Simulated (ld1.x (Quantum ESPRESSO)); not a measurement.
Run report: Hf, pseudopotential generation

Hafnium (Hf, Z = 72), core [Xe] 4f14, reference valence 5d2 6s2 6p0, valence charge 4. Level asked for: PAW potential, PBE, scalar-relativistic, made with ld1.x (Quantum ESPRESSO) 7.5.

### The input
```
 &input
   title='Hf', zed=72., rel=1, dft='PBE', iswitch=3,
   config='[Xe] 4f14 5d2 6s2 6p0',
   nld=3, rlderiv=5.05, eminld=-2.0, emaxld=5.0, deld=0.02
 /
 &inputp
   pseudotype=3, lpaw=.true., tm=.true., lloc=-2, rcloc=2.90,
   nlcc=.true., new_core_ps=.true., rcore=2.00,
   which_augfun='PSQ', rmatch_augfun_nc=.true.,
   file_pseudopw='Hf.UPF', file_wfcaegen='ae.wfc', file_wfcncgen='nc.wfc', file_beta='beta', file_chi='chi', file_wfcusgen='us.wfc'
 /
6
6S  1  0   2.00   0.00  2.40  3.20  0.0
6S  1  0   0.00   4.60  2.40  3.20  0.0
6P  2  1   0.00   0.00  3.50  4.65  0.0
6P  2  1   0.00   0.85  3.50  4.65  0.0
5D  3  2   2.00   0.00  1.60  2.20  0.0
5D  3  2   0.00   1.35  1.60  2.20  0.0
 &test
   configts(1)='5d2 6s2 6p0'
 /
```

Command:
```bash
ld1.x < Hf.in > Hf.out
```

### Log
```
     Program LD1 v.7.5
     --------------------------- All-electron run ----------------------------

     Hf
     scalar relativistic calculation

     atomic number is 72.00
     dft =PBE   lsd =0 sic =0 latt =0  beta=0.20 tr2=1.0E-14
     Exchange-correlation= PBE
                           (   1   4   3   4   0   0   0)
     mesh =1271 r(mesh) =  99.31870 a.u. xmin = -7.00 dx = 0.01250
     1 Ry =  13.60569312 eV, c = 137.03599908

     n l     nl                  e(Ry)          e(Ha)          e(eV)
     1 0     1S 1( 2.00)     -4798.6110     -2399.3055    -65288.4286
     2 0     2S 1( 2.00)      -820.6457      -410.3228    -11165.4529
     2 1     2P 1( 6.00)      -720.5158      -360.2579     -9803.1172
     3 0     3S 1( 2.00)      -186.9869       -93.4935     -2544.0869
     3 1     3P 1( 6.00)      -157.0786       -78.5393     -2137.1631
     4 0     4S 1( 2.00)       -37.6716       -18.8358      -512.5485
     4 1     4P 1( 6.00)       -27.8617       -13.9309      -379.0778
     3 2     3D 1(10.00)      -121.7032       -60.8516     -1655.8558
     5 0     5S 1( 2.00)        -4.9256        -2.4628       -67.0155
     5 1     5P 1( 6.00)        -2.6146        -1.3073       -35.5735
     4 2     4D 1(10.00)       -15.1900        -7.5950      -206.6705
     4 3     4F 1(14.00)        -1.2373        -0.6187       -16.8347
     5 2     5D 1( 2.00)        -0.1976        -0.0988        -2.6887
     6 0     6S 1( 2.00)        -0.3754        -0.1877        -5.1082
     6 1     6P 1( 0.00)        -0.1026        -0.0513        -1.3962

     final scf error:  9.5E-15 reached in  28 iterations

     Etot =  -30156.442974 Ry,  -15078.221487 Ha, -410299.308785 eV

     Ekin =   33046.727666 Ry,   16523.363833 Ha,  449623.635342 eV
     Encl =  -74400.522534 Ry,  -37200.261267 Ha,-1012270.677782 eV
     Eh   =   11812.508265 Ry,    5906.254132 Ha,  160717.362466 eV
     Exc  =    -615.156371 Ry,    -307.578186 Ha,   -8369.628810 eV

     normalization and overlap integrals

     s(1S/1S) =  1.000000  <r> =   0.0190  <r2> =    0.0005  r(max) =   0.0120
     s(2S/2S) =  1.000000  <r> =   0.0804  <r2> =    0.0076  r(max) =   0.0679
     s(2P/2P) =  1.000000  <r> =   0.0717  <r2> =    0.0063  r(max) =   0.0556
     s(3S/3S) =  1.000000  <r> =   0.2086  <r2> =    0.0498  r(max) =   0.1917
     s(3P/3P) =  1.000000  <r> =   0.2085  <r2> =    0.0504  r(max) =   0.1893
     s(4S/4S) =  1.000000  <r> =   0.4682  <r2> =    0.2475  r(max) =   0.4375
     s(4P/4P) =  1.000000  <r> =   0.4976  <r2> =    0.2818  r(max) =   0.4599
     s(3D/3D) =  1.000000  <r> =   0.1890  <r2> =    0.0419  r(max) =   0.1550
     s(5S/5S) =  1.000000  <r> =   1.1348  <r2> =    1.4495  r(max) =   1.0109
     s(5P/5P) =  1.000000  <r> =   1.3423  <r2> =    2.0507  r(max) =   1.1599
     s(4D/4D) =  1.000000  <r> =   0.5352  <r2> =    0.3323  r(max) =   0.4716
     s(4F/4F) =  1.000000  <r> =   0.6773  <r2> =    0.5953  r(max) =   0.4542
     s(5D/5D) =  1.000000  <r> =   2.5139  <r2> =    7.9530  r(max) =   1.6876
     s(6S/6S) =  1.000000  <r> =   3.4500  <r2> =   13.5887  r(max) =   2.8888
     s(6P/6P) =  1.000000  <r> =   5.1293  <r2> =   30.7367  r(max) =   4.0484

     ------------------------ End of All-electron run ------------------------

     --------------------- Generating PAW atomic setup --------------------

      Generating local potential from pseudized AE potential:
      Matching radius rcloc =   2.9000
      Enforcing V''(0)=0 (lloc=-2)

      Local pseudo, rcloc= 2.925 Estimated cut-off energy=     3.68 Ry

      Computing core charge for nlcc:

       r > 2.01 : true rho core
      Core charge pseudized with two Bessel functions
      Integrated core pseudo-charge :  11.23
      Wfc-us  6S rcutus= 3.233  Estimated cut-off energy=     4.42 Ry
      Wfc-us  6S rcutus= 3.233  Estimated cut-off energy=     5.68 Ry
      Wfc-us  6P rcutus= 4.704  Estimated cut-off energy=     3.47 Ry
      Wfc-us  6P rcutus= 4.704  Estimated cut-off energy=     6.92 Ry
      Wfc-us  5D rcutus= 2.222  Estimated cut-off energy=    22.95 Ry
      Wfc-us  5D rcutus= 2.222  Estimated cut-off energy=    32.81 Ry

     Required augmentation: PSQ   radius:    4.650000

     Q pseudized with Bessel functions
     Expected ecutrho=     161.3440 due to l1=  2   l2=  2

 %%%%%%%%%%%%%%%%%%%%%%%%%%%%%%%%%%%%%%%%%%%%%%%%%%%%%%%%%%%%%%%%%%%%%%%%%%%%%%
     Error in routine new_paw_hamiltonian (1):
     negative rho
 %%%%%%%%%%%%%%%%%%%%%%%%%%%%%%%%%%%%%%%%%%%%%%%%%%%%%%%%%%%%%%%%%%%%%%%%%%%%%%

     stopping ...
```

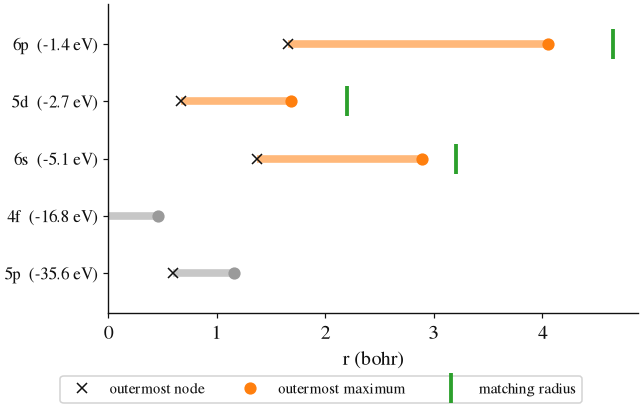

Fig. 1: Outer shells of the all-electron reference atom: each bar runs from the outermost node (or the nucleus) to the outermost maximum of u(r); the tick is the radius chosen for the pseudo-wave. Shells without a tick have no pseudo-wave of their own. Levels, nodes and maxima are from ld1.x, scalar-relativistic.

- Radii against the shells: 6s: 3.20 bohr, outside the maximum; 5d: 2.20 bohr, outside the maximum; 6p: 4.65 bohr, outside the maximum.

### What the run reported

```tsv
quantity	value
outcome	ended with an error
hardware	1 CPU thread, shared host
```

### What went wrong

The generator stopped with the message “new_paw_hamiltonian: negative rho”. In words: the spherical valence density built from the smooth waves and the augmentation charge turned negative at some radius.

Run time: the run behind this lasted 0.2 s of wall time on one thread (processor not recorded).
